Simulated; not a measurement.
**C started on an N site in h-BN monolayer AlN, 50 atoms**

How does the host give way around this defect, and what happens to the levels at the gap? The levels of theory are PBEsol, HSE06 and r²SCAN.

Method: density functional theory, PAW datasets, plane waves.

## 1. Starting point

50 atoms (25 Al, 24 N, 1 C); a = 15.569 Å, b = 15.569 Å, c = 15.000 Å, α = 90.00°, β = 90.00°, γ = 120.00°. All atoms were shaken off their sites by about 0.02 Å along each axis. Defect site 1: (0.533, 0.467, 0.500). Starting moments add up to 1 μB.

Steps to follow: (2) PBEsol relaxation at the Γ point alone, on 7 threads of Arm Neoverse-V2; (3) HSE06 single point at the Γ point alone, on 7 threads of Arm Neoverse-V2; (4) r²SCAN single point at the Γ point alone, on 7 threads of Arm Neoverse-V2.

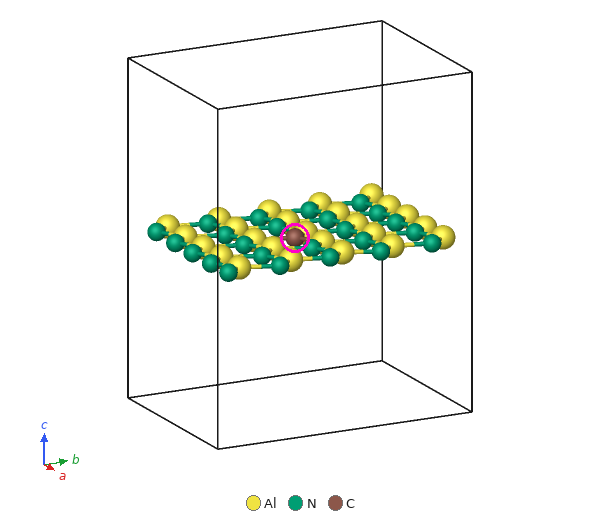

The starting cell, seen slightly off an axis (aluminium yellow, nitrogen teal, carbon brown). Rings mark the defect. Atoms on faces are repeated.

## 2. Relaxing the atoms with PBEsol

File in.yaml:

```yaml
crystal:
  lattice:
    - [15.568560, 0.000000, 0.000000]
    - [-7.784280, 13.482770, 0.000000]
    - [0.000000, 0.000000, 15.000000]
  atoms:
    - { symbol: Al, position: [0.065439, 0.133059, 0.499525] }
    - { symbol: Al, position: [0.069422, 0.333199, 0.499568] }
    - { symbol: Al, position: [0.066171, 0.532695, 0.499250] }
    - { symbol: Al, position: [0.067277, 0.731611, 0.499745] }
    - { symbol: Al, position: [0.067615, 0.934619, 0.503512] }
    - { symbol: Al, position: [0.264277, 0.132392, 0.499048] }
    - { symbol: Al, position: [0.265693, 0.331521, 0.500907] }
    - { symbol: Al, position: [0.267438, 0.533908, 0.498727] }
    - { symbol: Al, position: [0.264732, 0.732444, 0.500968] }
    - { symbol: Al, position: [0.266899, 0.932730, 0.500001] }
    - { symbol: Al, position: [0.466604, 0.131550, 0.499050] }
    - { symbol: Al, position: [0.466413, 0.332660, 0.498622], spin: 0.25 }
    - { symbol: Al, position: [0.468224, 0.534686, 0.497613], spin: 0.25 }
    - { symbol: Al, position: [0.468490, 0.734600, 0.499176] }
    - { symbol: Al, position: [0.465101, 0.933506, 0.501747] }
    - { symbol: Al, position: [0.665242, 0.131688, 0.500438] }
    - { symbol: Al, position: [0.666876, 0.335768, 0.503953] }
    - { symbol: Al, position: [0.663953, 0.532527, 0.499545], spin: 0.25 }
    - { symbol: Al, position: [0.665234, 0.732428, 0.500039] }
    - { symbol: Al, position: [0.666547, 0.933449, 0.499710] }
    - { symbol: Al, position: [0.864842, 0.130984, 0.499854] }
    - { symbol: Al, position: [0.867666, 0.334126, 0.500677] }
    - { symbol: Al, position: [0.870474, 0.535061, 0.501229] }
    - { symbol: Al, position: [0.867841, 0.733483, 0.497816] }
    - { symbol: Al, position: [0.868546, 0.932995, 0.501301] }
    - { symbol: N, position: [0.132460, 0.065732, 0.500933] }
    - { symbol: N, position: [0.132780, 0.268016, 0.503399] }
    - { symbol: N, position: [0.134400, 0.467820, 0.497790] }
    - { symbol: N, position: [0.132337, 0.667550, 0.498154] }
    - { symbol: N, position: [0.132594, 0.868144, 0.498291] }
    - { symbol: N, position: [0.332855, 0.068797, 0.498472] }
    - { symbol: N, position: [0.333166, 0.264861, 0.500468] }
    - { symbol: N, position: [0.334379, 0.468012, 0.501503] }
    - { symbol: N, position: [0.333985, 0.667953, 0.501317] }
    - { symbol: N, position: [0.331987, 0.865365, 0.497439] }
    - { symbol: N, position: [0.533071, 0.066189, 0.499124] }
    - { symbol: N, position: [0.532603, 0.268374, 0.501148] }
    - { symbol: N, position: [0.533956, 0.665402, 0.501152] }
    - { symbol: N, position: [0.532537, 0.865737, 0.500788] }
    - { symbol: N, position: [0.734647, 0.067574, 0.498850] }
    - { symbol: N, position: [0.736253, 0.267287, 0.499435] }
    - { symbol: N, position: [0.731603, 0.465640, 0.499760] }
    - { symbol: N, position: [0.733201, 0.666601, 0.499908] }
    - { symbol: N, position: [0.733377, 0.869529, 0.502460] }
    - { symbol: N, position: [0.932846, 0.065363, 0.502194] }
    - { symbol: N, position: [0.933963, 0.267956, 0.500502] }
    - { symbol: N, position: [0.932786, 0.465580, 0.503249] }
    - { symbol: N, position: [0.931868, 0.665498, 0.498669] }
    - { symbol: N, position: [0.932529, 0.866874, 0.500690] }
    - { symbol: C, position: [0.531882, 0.469077, 0.500234], spin: 0.25 }
kpoints:
  mp_grid: { grid: [1, 1, 1] }
hamiltonian:
  xc: pbesol
magnetization:
  spin_polarized: true
scf:
  occupations: { method: fermi_dirac, width: 0.01 }
relax:
  f_tol: 0.03
  max_steps: 80
  escape_saddle: false
  adjacent_minimum: "off"
output:
  forces: true
  eigenvalues: true
  populations: true
```

The run is started by

```console
> dft run in.yaml --threads 7 --pin off --max-ram 13300MiB --runs-dir r --events-out ev --progress --plain
```

The log of this run was not kept. Its report gave:

| item | value |
| --- | --- |
| plane waves | 61377 |
| k points | 1 |
| bands | 150 |
| electrons | 199 |
| SCF iterations of the last step | 8 |
| free energy (eV) | -22482.6662 |
| E at zero smearing (eV) | -22482.6662 |
| Fermi energy (eV) | -2.648 |
| magnetisation (μB) | 1.000 |
| largest force (eV/Å) | 0.014 on atom 42 |

Run time: 89 s. Hardware: 7 threads of Arm Neoverse-V2, shared host; peak memory 3.7 GiB.

Recorded steps of the relaxation:

| accepted step | energy change (eV) | largest force component (eV/Å) | SCF cycles |
| --- | --- | --- | --- |
| 1 | 0.000 | 3.358 | 12 |
| 2 | -0.783 | 1.729 | 7 |
| 3 | -1.123 | 0.039 | 7 |
| 4 | -1.123 | 0.039 | 5 |
| 5 | -1.123 | 0.013 | 8 |

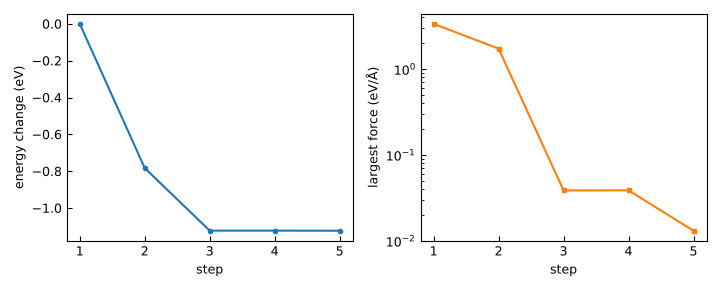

Energy and largest force component along the relaxation.

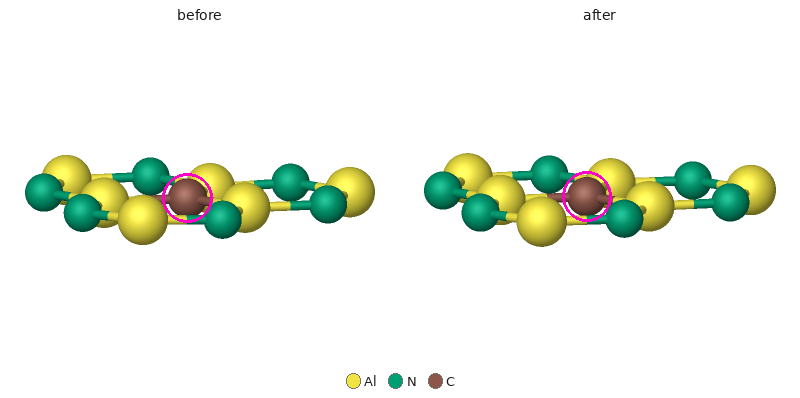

The atoms within about 4 Å of the defect, before and after. The placed atom is ringed.

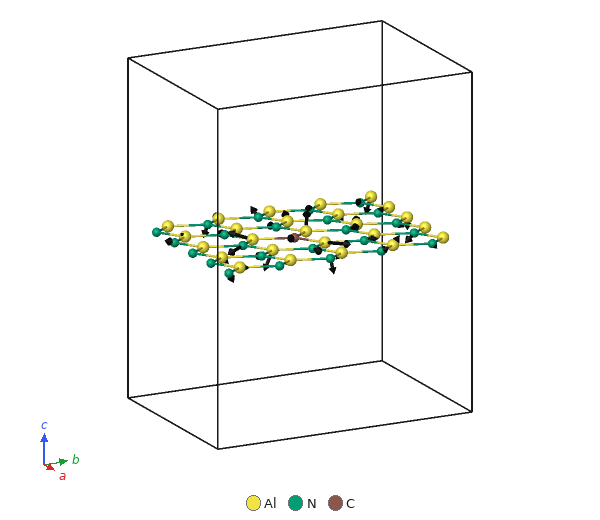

The relaxed cell; black arrows show the larger shifts of the atoms, drawn 13 times longer.

Distances from the placed atom C50:

| atom | before (Å) | after (Å) | own shift (Å) |
| --- | --- | --- | --- |
| Al12 | 1.840 | 1.892 | 0.089 |
| Al13 | 1.743 | 1.892 | 0.117 |
| Al18 | 1.781 | 1.892 | 0.130 |
| N32 | 3.137 | 3.161 | 0.040 |
| N42 | 3.136 | 3.161 | 0.066 |
| N33 | 3.067 | 3.161 | 0.058 |
| N38 | 3.041 | 3.161 | 0.074 |
| N43 | 3.105 | 3.161 | 0.050 |

Top filled level -3.209 eV, lowest empty level -2.087 eV: 1.12 eV apart at the Γ point alone.

Largest Löwdin moments: C50 +0.77, Al13 +0.02, Al18 +0.02, Al12 +0.02, N37 +0.02, N38 +0.02.

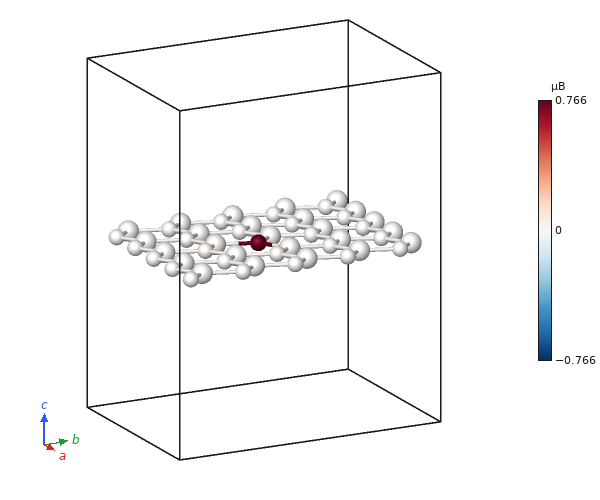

The cell with each atom coloured by its Löwdin moment.

The top filled level lies 5.26 eV and the lowest empty level 4.14 eV below the vacuum level.

## 3. HSE06 on the final geometry

File in.yaml:

```yaml
crystal:
  lattice:
    - [15.568560, 0.000000, 0.000000]
    - [-7.784280, 13.482770, 0.000000]
    - [0.000000, 0.000000, 15.000000]
  atoms:
    - { symbol: Al, position: [0.066349, 0.133396, 0.500308] }
    - { symbol: Al, position: [0.066374, 0.333171, 0.500436] }
    - { symbol: Al, position: [0.066605, 0.533516, 0.500019] }
    - { symbol: Al, position: [0.067087, 0.733650, 0.499614] }
    - { symbol: Al, position: [0.066637, 0.933314, 0.499708] }
    - { symbol: Al, position: [0.264729, 0.131038, 0.500189] }
    - { symbol: Al, position: [0.266512, 0.333335, 0.501209] }
    - { symbol: Al, position: [0.264704, 0.533871, 0.501131] }
    - { symbol: Al, position: [0.266290, 0.733578, 0.499839] }
    - { symbol: Al, position: [0.266292, 0.932860, 0.499307] }
    - { symbol: Al, position: [0.466083, 0.131063, 0.499442] }
    - { symbol: Al, position: [0.463142, 0.326428, 0.500606], spin: 0.25 }
    - { symbol: Al, position: [0.463088, 0.536871, 0.501473], spin: 0.25 }
    - { symbol: Al, position: [0.466100, 0.735250, 0.500935] }
    - { symbol: Al, position: [0.466336, 0.933261, 0.499316] }
    - { symbol: Al, position: [0.666746, 0.133349, 0.499265] }
    - { symbol: Al, position: [0.666690, 0.333369, 0.499614] }
    - { symbol: Al, position: [0.673535, 0.536908, 0.500318], spin: 0.25 }
    - { symbol: Al, position: [0.666633, 0.733533, 0.501032] }
    - { symbol: Al, position: [0.666760, 0.933597, 0.500139] }
    - { symbol: Al, position: [0.866543, 0.133388, 0.499981] }
    - { symbol: Al, position: [0.866577, 0.333116, 0.499790] }
    - { symbol: Al, position: [0.868909, 0.533872, 0.499846] }
    - { symbol: Al, position: [0.868908, 0.735244, 0.500268] }
    - { symbol: Al, position: [0.866587, 0.933644, 0.500198] }
    - { symbol: N, position: [0.132115, 0.065965, 0.499963] }
    - { symbol: N, position: [0.133137, 0.266667, 0.500838] }
    - { symbol: N, position: [0.132103, 0.466373, 0.500364] }
    - { symbol: N, position: [0.133228, 0.666737, 0.499722] }
    - { symbol: N, position: [0.133236, 0.866704, 0.499280] }
    - { symbol: N, position: [0.332830, 0.065885, 0.499523] }
    - { symbol: N, position: [0.330272, 0.263666, 0.501088] }
    - { symbol: N, position: [0.330224, 0.466766, 0.501711] }
    - { symbol: N, position: [0.332857, 0.667121, 0.500896] }
    - { symbol: N, position: [0.333113, 0.866637, 0.499185] }
    - { symbol: N, position: [0.533547, 0.065904, 0.498889] }
    - { symbol: N, position: [0.533254, 0.263672, 0.499989] }
    - { symbol: N, position: [0.533207, 0.669745, 0.501639] }
    - { symbol: N, position: [0.533573, 0.867869, 0.500042] }
    - { symbol: N, position: [0.733382, 0.066787, 0.499612] }
    - { symbol: N, position: [0.733305, 0.266625, 0.499236] }
    - { symbol: N, position: [0.736279, 0.466802, 0.499727] }
    - { symbol: N, position: [0.736283, 0.669759, 0.500789] }
    - { symbol: N, position: [0.733327, 0.866896, 0.500692] }
    - { symbol: N, position: [0.933154, 0.066833, 0.500143] }
    - { symbol: N, position: [0.933195, 0.266548, 0.500105] }
    - { symbol: N, position: [0.933960, 0.466318, 0.500013] }
    - { symbol: N, position: [0.934046, 0.667134, 0.499951] }
    - { symbol: N, position: [0.934005, 0.867864, 0.499948] }
    - { symbol: C, position: [0.533229, 0.466721, 0.500624], spin: 0.25 }
kpoints:
  mp_grid: { grid: [1, 1, 1] }
hamiltonian:
  xc: hse06
magnetization:
  spin_polarized: true
scf:
  occupations: { method: fermi_dirac, width: 0.01 }
output:
  forces: true
  eigenvalues: true
  populations: true
  eigenstates: { kpoints: [[0, 0, 0]], e_range: [-6.0, 6.0], localisation: true }
```

The run is started by

```console
> dft run in.yaml --threads 7 --pin off --max-ram 13300MiB --runs-dir r --events-out ev --progress --plain
```

Only the run's report was kept, not its log:

| item | value |
| --- | --- |
| plane waves | 61377 |
| k points | 1 |
| bands | 150 |
| electrons | 199 |
| SCF iterations | 22 |
| outer exchange loops | 2 |
| free energy (eV) | -22952.5896 |
| E at zero smearing (eV) | -22952.5896 |
| Fermi energy (eV) | -2.615 |
| magnetisation (μB) | 1.000 |
| largest force (eV/Å) | 0.200 on atom 13 |

It took 7.4 min on 7 threads of Arm Neoverse-V2, shared host; peak memory 9 GiB.

Top filled level -3.947 eV, lowest empty level -1.284 eV: 2.66 eV apart at the Γ point alone.

Frontier states and how far they spread:

| level (eV) | spin | filling | atoms sharing it | main element | its share | largest atom |
| --- | --- | --- | --- | --- | --- | --- |
| -0.20 | up | 1.00 | 11.9 | N | 0.88 | N46 (0.18) |
| -0.20 | up | 1.00 | 11.9 | N | 0.88 | N40 (0.19) |
| -0.19 | down | 1.00 | 15.4 | N | 0.79 | N46 (0.17) |
| -0.19 | down | 1.00 | 14.3 | N | 0.66 | C50 (0.18) |
| -0.19 | down | 1.00 | 12.0 | N | 0.59 | C50 (0.23) |
| -0.19 | down | 1.00 | 6.9 | N | 0.44 | C50 (0.34) |
| 0.00 | up | 1.00 | 5.2 | N | 0.45 | C50 (0.42) |
| 2.66 | down | 0.00 | 2.5 | C | 0.61 | C50 (0.61) |

On these atoms HSE06 leaves forces up to 0.20 eV/Å (on Al13), as they were relaxed at another level of theory (and may have been on other k points).

Where the spin sits (Löwdin, μB): C50 +0.81, Al13 +0.03, Al18 +0.03, Al12 +0.03.

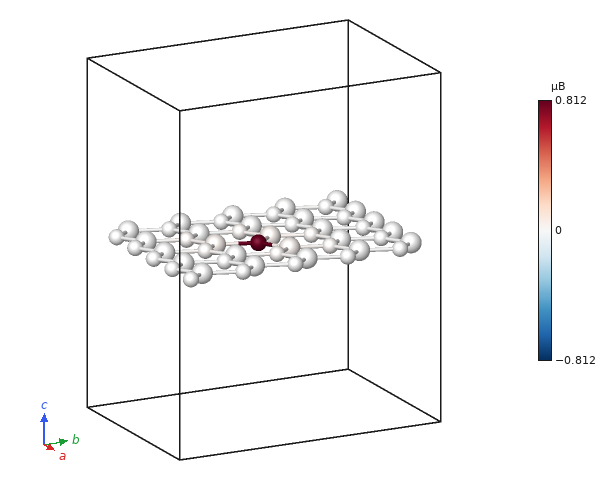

The cell with each atom coloured by its Löwdin moment.

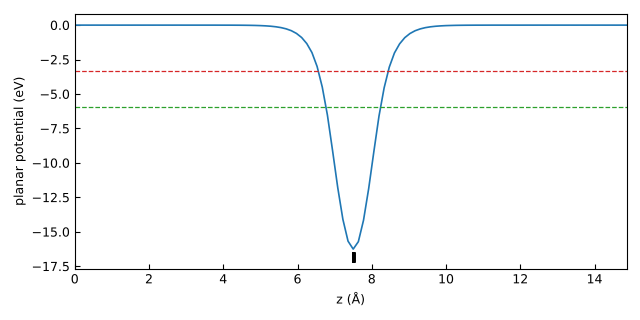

Planar mean of the electrostatic potential energy along c, from the vacuum level; ticks mark the atoms, dashed lines the top filled and lowest empty levels.

The top filled level lies 5.97 eV and the lowest empty level 3.31 eV below the vacuum level.

## 4. Single point with r²SCAN

in.yaml: that of step 3 with these lines changed.

```diff
@@ -59,3 +59,3 @@
 hamiltonian:
-  xc: hse06
+  xc: r2scan
 magnetization:
```

The run is started by

```console
> dft run in.yaml --threads 7 --pin off --max-ram 13300MiB --runs-dir r --events-out ev --progress --plain
```

Only the run's report was kept, not its log:

| item | value |
| --- | --- |
| plane waves | 79879 |
| k points | 1 |
| bands | 150 |
| electrons | 199 |
| SCF iterations | 15 |
| free energy (eV) | -23045.0273 |
| E at zero smearing (eV) | -23045.0273 |
| Fermi energy (eV) | -2.536 |
| magnetisation (μB) | 1.000 |
| largest force (eV/Å) | 0.119 on atom 13 |

Run time: 2.1 min. Hardware: 7 threads of Arm Neoverse-V2, shared host; peak memory 10 GiB.

Top filled level -3.485 eV, lowest empty level -1.587 eV: 1.90 eV apart at the Γ point alone.

The states next to the gap (eigenstates.tsv), from the top filled level:

| level (eV) | spin | filling | atoms sharing it | main element | its share | largest atom |
| --- | --- | --- | --- | --- | --- | --- |
| -0.13 | up | 1.00 | 11.9 | N | 0.88 | N46 (0.18) |
| -0.13 | up | 1.00 | 11.9 | N | 0.88 | N40 (0.19) |
| -0.13 | down | 1.00 | 12.2 | N | 0.88 | N46 (0.19) |
| -0.13 | down | 1.00 | 12.1 | N | 0.88 | N40 (0.19) |
| -0.05 | down | 1.00 | 4.9 | C | 0.41 | C50 (0.41) |
| -0.05 | down | 1.00 | 4.9 | C | 0.41 | C50 (0.41) |
| 0.00 | up | 1.00 | 6.7 | N | 0.52 | C50 (0.36) |
| 1.90 | down | 0.00 | 2.5 | C | 0.61 | C50 (0.61) |

The largest force by r²SCAN is 0.12 eV/Å, on Al13: the geometry is not this level's minimum.

Largest Löwdin moments: C50 +0.81, Al13 +0.02, Al18 +0.02, Al12 +0.02.

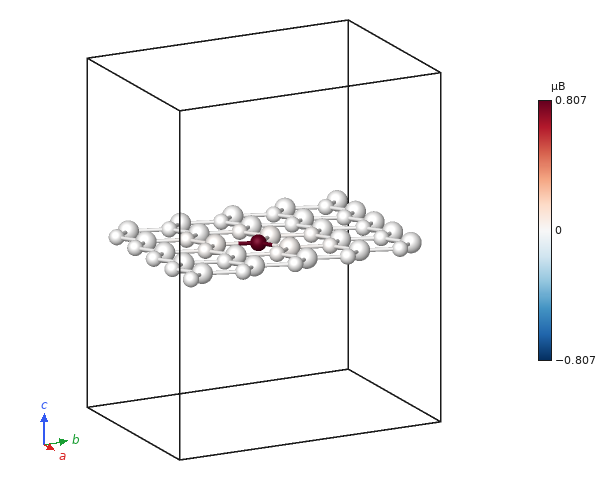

The cell with each atom coloured by its Löwdin moment.

The top filled level lies 5.52 eV and the lowest empty level 3.62 eV below the vacuum level.

## 5. Outcome

```
             level                     time  top filled to lowest empty (eV)  top filled below vacuum (eV)  moment (μB)
PBEsol, relaxation     89 s (7 CPU threads)                             1.12                          5.26         1.00
             HSE06  7.4 min (7 CPU threads)                             2.66                          5.97         1.00
            r²SCAN  2.1 min (7 CPU threads)                             1.90                          5.52         1.00
```

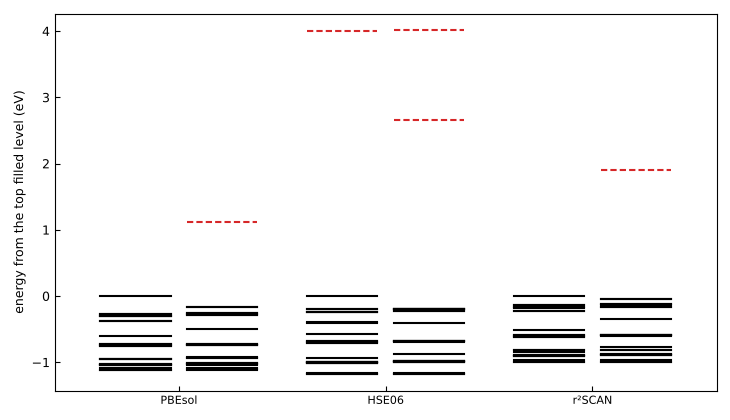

Levels near the gap by PBEsol, HSE06, r²SCAN: filled black, empty red and dashed, spin up left and down right.

| quantity | value |
| --- | --- |
| relaxation | 5 recorded steps, 1.12 eV gained |
| largest shift | 0.13 Å (Al18) |
| largest local moment | +0.81 μB on C |

**In words.** The relaxation lowers the energy by 1.12 eV; the largest shift is 0.13 Å (Al18). At the same k points, PBEsol gives a spacing 1.54 eV smaller and r²SCAN gives a spacing 0.77 eV smaller than the 2.66 eV of HSE06. In a defect cell this spacing can involve defect levels, so it need not be the gap. The price of HSE06 is about 3.6 times the time of r²SCAN here.
